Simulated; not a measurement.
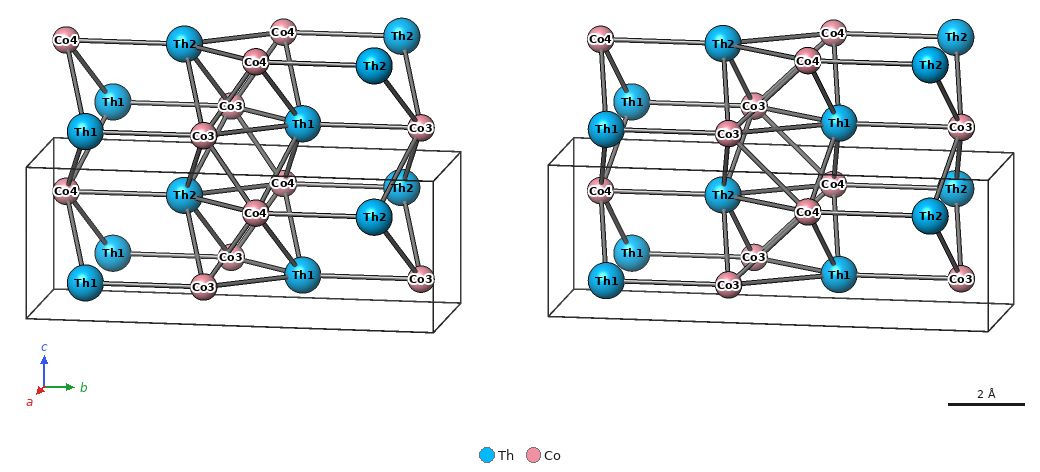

Two geometries of solid ThCo (built on the CrB type) (coarse preliminary run), drawn at one scale. One is the start of a relaxation, the other its converged end. Style: ball-and-stick. Shown: the conventional cell (2 times the calculation's cell), repeated 1 × 1 × 2 with one cell outlined, slightly off an axis. Lengths and directions refer to the drawn axes.

Theory: DFT PBE, scalar-relativistic, plane waves, PAW. Settings: plane-wave cutoff 420 eV; k-point mesh 6 × 6 × 6; occupations gaussian; smearing width 0.05 eV; collinear spin; cell relaxed at fixed volume; force threshold 0.04 eV/Å; at most 40 steps.

**Which of the two is the end point?**

The right one is the relaxed one. The largest moves relative to the cell, 0.31 Å, are those of Co3 and Co4. Co4 goes along +b. Largest moves by element: Co 0.31 Å, Th 0.16 Å. The drawn cell changes at constant volume: a 4.125 → 3.817 Å (−7.5 %), b 10.902 → 11.781 Å (+8.1 %), c 4.065 → 4.066 Å (0.0 %). Near-neighbour distances that change, for instance: Co3–Co4 2.465 → 2.939 Å, Th1–Co4 3.028 → 2.831 Å, Th1–Co3 3.075 → 3.237 Å, Th1–Co3 (another image) 3.170 → 3.276 Å. The space group stays Cmcm (No. 63). After 7 accepted moves (9 points after the start) the energy has fallen by 113 meV per atom. Largest force component: 0.51 eV/Å at the start, 0.031 eV/Å at the end. The pressure goes from −7.45 to −8.08 GPa. At 2 points the geometry stayed and the basis and grid were re-selected for the new cell (energy shift of 0.7 meV per atom at most each time). The program noted that the starting moments weren't kept.

Cost: the PBE fixed-volume relaxation behind this (4 atoms in its input) took 52 s of wall time on 4 threads of Intel Xeon Platinum 8488C (Sapphire Rapids), with a peak memory of 0.71 GiB. The command was `dft run input.yaml --threads 4 --pin off --max-ram 8192MiB --backend cpu --events-out ev --progress --plain --runs-dir out`. The host was shared, and the program was a development build.
